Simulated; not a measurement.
## Single-point calculation, with input and output: CmSe2 (part 1 of 3)

The run: single-point calculation of CmSe2 (P4/nmm, 6 atoms in the cell). Method and program: DFT PBE+U+J, scalar-relativistic, plane waves, PAW, U = 6 eV, J = 0.9 eV on Cm atom 1 f; U = 6 eV, J = 0.9 eV on Cm atom 2 f, spin-polarised.

The structure was built on a prototype by a generator; it need not be a known phase. It belongs to a series of runs on one base structure; here: random orbitals: pairs, high filling. Figures and captions count atoms from 1; the log counts them from 0 in places.

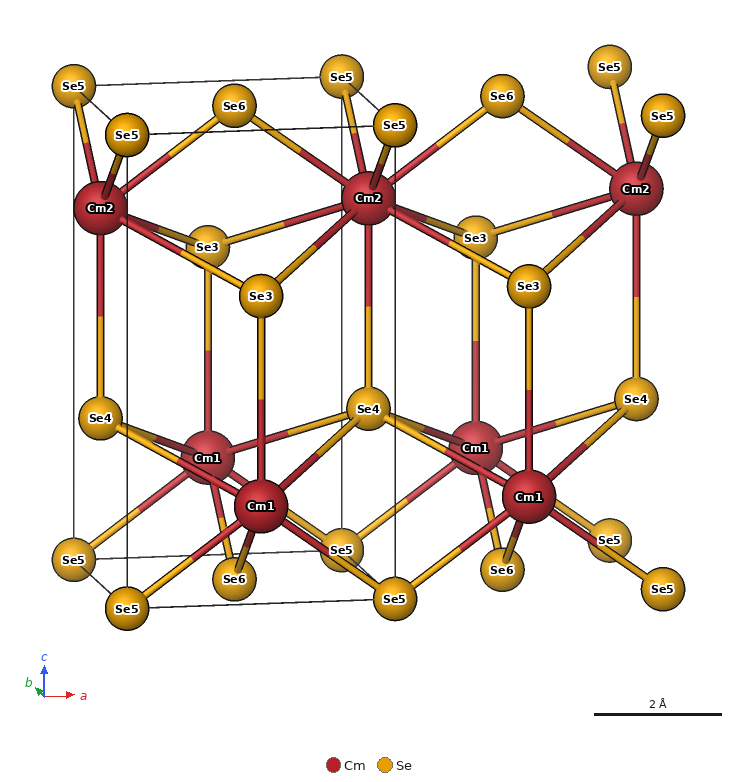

**Figure 1.** The structure as given in the input (ball-and-stick view of the cell of the calculation, repeated 2 × 1 × 1, seen slightly off an axis; atoms are numbered from 1 in the order of the input).

**Input**
```yaml
crystal:
  lattice:
    - [4.3024139615, 0.0, 0.0]
    - [0.0, 4.3024139615, 0.0]
    - [0.0, 0.0, 7.5852290926]
  atoms:
    - { symbol: Cm, position: [0.5, 0.0, 0.2058], spin: 6.0 }
    - { symbol: Cm, position: [0.0, 0.5, 0.7942], spin: 6.0 }
    - { symbol: Se, position: [0.5, 0.0, 0.6497] }
    - { symbol: Se, position: [0.0, 0.5, 0.3503] }
    - { symbol: Se, position: [0.0, 0.0, 0.0] }
    - { symbol: Se, position: [0.5, 0.5, 0.0] }
basis:
  ecutwfc: 420
  ecutrho_ratio: 4
kpoints:
  mp_grid: { grid: [5, 5, 3] }
hamiltonian:
  xc: pbe
  hubbard:
    sites:
      - { site: 0, l: f, u: 6.0, j: 0.9, starting_ns: [{ spin: up, occupation_matrix: s0up }, { spin: down, occupation_matrix: s0down }] }
      - { site: 1, l: f, u: 6.0, j: 0.9, starting_ns: [{ spin: up, occupation_matrix: s1up }, { spin: down, occupation_matrix: s1down }] }
    occupation_matrices:
      s0up:
        matrix:
          - [0.97, 0.0, 0.0, 0.0, 0.0, 0.0, 0.0]
          - [0.0, 0.97, 0.0, 0.0, 0.0, 0.0, 0.0]
          - [0.0, 0.0, 0.97, 0.0, 0.0, 0.0, 0.0]
          - [0.0, 0.0, 0.0, 0.97, 0.0, 0.0, 0.0]
          - [0.0, 0.0, 0.0, 0.0, 0.97, 0.0, 0.0]
          - [0.0, 0.0, 0.0, 0.0, 0.0, 0.97, 0.0]
          - [0.0, 0.0, 0.0, 0.0, 0.0, 0.0, 0.02]
      s0down:
        matrix:
          - [0.02, 0.0, 0.0, 0.0, 0.0, 0.0, 0.0]
          - [0.0, 0.02, 0.0, 0.0, 0.0, 0.0, 0.0]
          - [0.0, 0.0, 0.02, 0.0, 0.0, 0.0, 0.0]
          - [0.0, 0.0, 0.0, 0.02, 0.0, 0.0, 0.0]
          - [0.0, 0.0, 0.0, 0.0, 0.02, 0.0, 0.0]
          - [0.0, 0.0, 0.0, 0.0, 0.0, 0.02, 0.0]
          - [0.0, 0.0, 0.0, 0.0, 0.0, 0.0, 0.02]
      s1up:
        matrix:
          - [0.97, 0.0, 0.0, 0.0, 0.0, 0.0, 0.0]
          - [0.0, 0.97, 0.0, 0.0, 0.0, 0.0, 0.0]
          - [0.0, 0.0, 0.97, 0.0, 0.0, 0.0, 0.0]
          - [0.0, 0.0, 0.0, 0.97, 0.0, 0.0, 0.0]
          - [0.0, 0.0, 0.0, 0.0, 0.97, 0.0, 0.0]
          - [0.0, 0.0, 0.0, 0.0, 0.0, 0.97, 0.0]
          - [0.0, 0.0, 0.0, 0.0, 0.0, 0.0, 0.02]
      s1down:
        matrix:
          - [0.02, 0.0, 0.0, 0.0, 0.0, 0.0, 0.0]
          - [0.0, 0.02, 0.0, 0.0, 0.0, 0.0, 0.0]
          - [0.0, 0.0, 0.02, 0.0, 0.0, 0.0, 0.0]
          - [0.0, 0.0, 0.0, 0.02, 0.0, 0.0, 0.0]
          - [0.0, 0.0, 0.0, 0.0, 0.02, 0.0, 0.0]
          - [0.0, 0.0, 0.0, 0.0, 0.0, 0.02, 0.0]
          - [0.0, 0.0, 0.0, 0.0, 0.0, 0.0, 0.02]
    ns_hold: until_converged
scf:
  occupations: { method: gaussian, width: 0.05 }
  lower_state_search: "off"
  max_iter: 150
output:
  forces: true
  stress: true
  eigenvalues: true
  populations: true
  hubbard: { sites: [{ site: 0, l: f }, { site: 1, l: f }] }
magnetization:
  spin_polarized: true
```

Command:
```bash
dft run input.yaml --threads 4 --pin off --max-ram 6144MiB --backend cpu --events-out ev --progress --plain --runs-dir out
```

**The program's output**
```
Warning: crystal.symmetry: narrowed to the stabiliser of the occupation matrices — unitary ops 16 → 8; lowered by the specified shells (site 0, l: f), (site 1, l: f); largest admitted image defect 1.3e-15, smallest excluded 9.5e-1 — at a splitting's scale: the group the occupation matrices' own texture admits
Cm: projections on atomic orbitals take those of the free atom [Xe 4f14 5d10] 5f7 6s2 6p6 6d1 7s2, of charge +0.00 (hamiltonian.pseudopotentials.projection_atoms); the dataset's partial waves leave at most 1.5e-4 of an orbital's norm unspanned inside its sphere
Se: projections on atomic orbitals take those of the free atom [Ar] 3d10 4s2 4p4, of charge +0.00 (hamiltonian.pseudopotentials.projection_atoms); the dataset's partial waves leave at most 2.3e-6 of an orbital's norm unspanned inside its sphere
Engine: dft, x86_64-unknown-linux-gnu
Pseudopotentials: kind: paw
Pseudopotential: Cm, paw, valence charge 18, recommended cutoff 420 eV (normal), Cm.paw
Pseudopotential: Se, paw, valence charge 16, recommended cutoff 420 eV (normal), Se.paw
Functional definition: PBE
  parameter kappa = 0.804
  parameter beta = 0.06672455060314922
  exchange = pbe_x(kappa = kappa, mu = beta*pi^2/3)
  correlation = pbe_c(beta = beta)
Crystal: 6 atoms, lattice volume = 140.408 Å³
Basis set: ecut = 420 eV, 2729 PW (Γ), exchange–correlation on 60×60×108 points (8 copies of the dense FFT grid, shifted against one another)
Bands: 68, of which v1, the nominal top of the filled ones, is band 50 counted from 1 (49 counted from 0)
Symmetry: 8 space group operations
k-points: 18 of 75
Non-local potential: Cm, projectors of the file, l = 0: 3, l = 1: 2, l = 2: 2, l = 3: 3
Non-local potential: Se, projectors of the file, l = 0: 2, l = 1: 2, l = 2: 3, l = 3: 1
PAW form: soft (Blöchl's): semilocal exchange-correlation on the pseudo side does not see the compensation charge
PAW one-centre angular grid: Cm, 590 points (default); XC on 64 Gauss nodes
PAW one-centre angular grid: Se, 590 points (default); XC on 64 Gauss nodes
Initial density: superposition of atomic densities (chi_scale 0.1, normalization cell, long waves kept (reshape's long-wave potential 0.03 eV rms))
Starting moments: Σ|m| = 12 μB on 2 of 6 sites
Initial wavefunctions: pseudopotential atomic-orbital guess
Functional: x = pbe(κ = 0.804, μ = 0.2195149727645171), c = pbe(β = 0.06672455060314922)
```

Timing: the run behind this (6 atoms in its input) took 21 s of wall time on 4 threads of Intel Xeon 6975P-C (Granite Rapids), with a peak memory of 0.85 GiB. The host was shared, and the program was a development build.
